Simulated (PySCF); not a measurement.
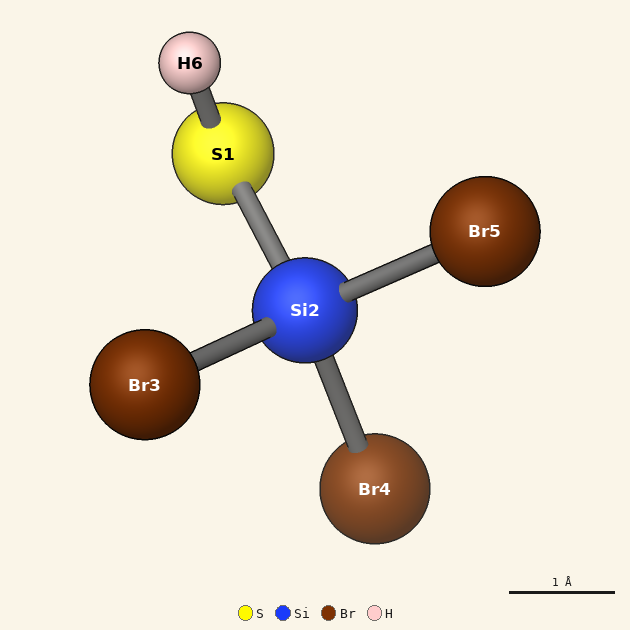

Atoms carry their numbers in the input. The geometry was computed by an optimisation with GFN2-xTB. No frequency run is at hand to confirm it as a minimum.

Give these bond angles: Si2–S1–H6, S1–Si2–Br4, S1–Si2–Br3, Br3–Si2–Br5, Br3–Si2–Br4.

| angle | degrees |
| --- | --- |
| Si2–S1–H6 | 95.8 |
| S1–Si2–Br4 | 107.8 |
| S1–Si2–Br3 | 111.9 |
| Br3–Si2–Br5 | 107.3 |
| Br3–Si2–Br4 | 108.9 |

Time and hardware: the TDDFT CAM-B3LYP/def2-SVPD run behind this (6 atoms in its input) took 44 s on one thread (processor not recorded).
